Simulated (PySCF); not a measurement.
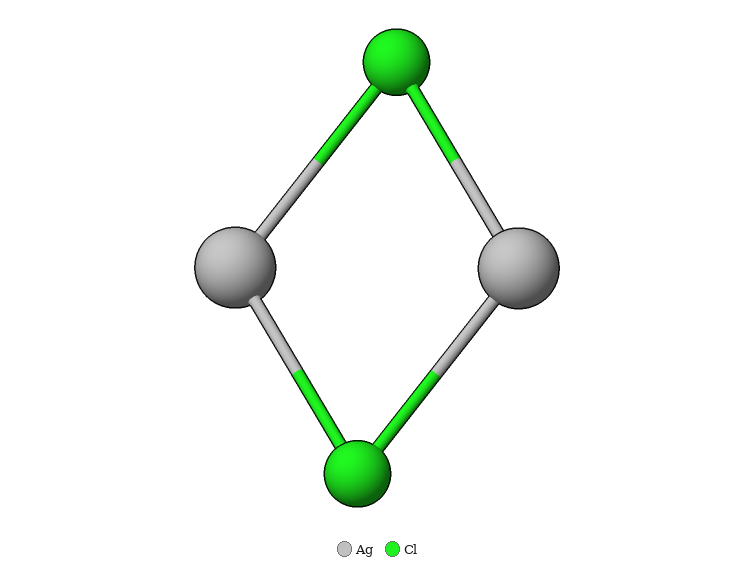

The species is neutral and a spin singlet. Harmonic vibrations computed with RKS-based PBE0, Ag def2-TZVP with ECP28, Cl def2-TZVP; scalar-relativistic core potentials; density fitting (PySCF 2.14.0) at a stationary point of the same level.

Question: Minimum or transition state?

Answer: A minimum: no imaginary frequency, and the lowest mode lies at 79 cm⁻¹.

Question: How many vibrational modes are there, and where do they lie?

Answer: 6 modes: 79, 96, 151, 156, 249, 270 cm⁻¹.

The search tried a few shapes and spins; others may lie lower.

The PySCF run behind this (4 atoms in its input) took 79 s on 4 threads (processor not recorded).
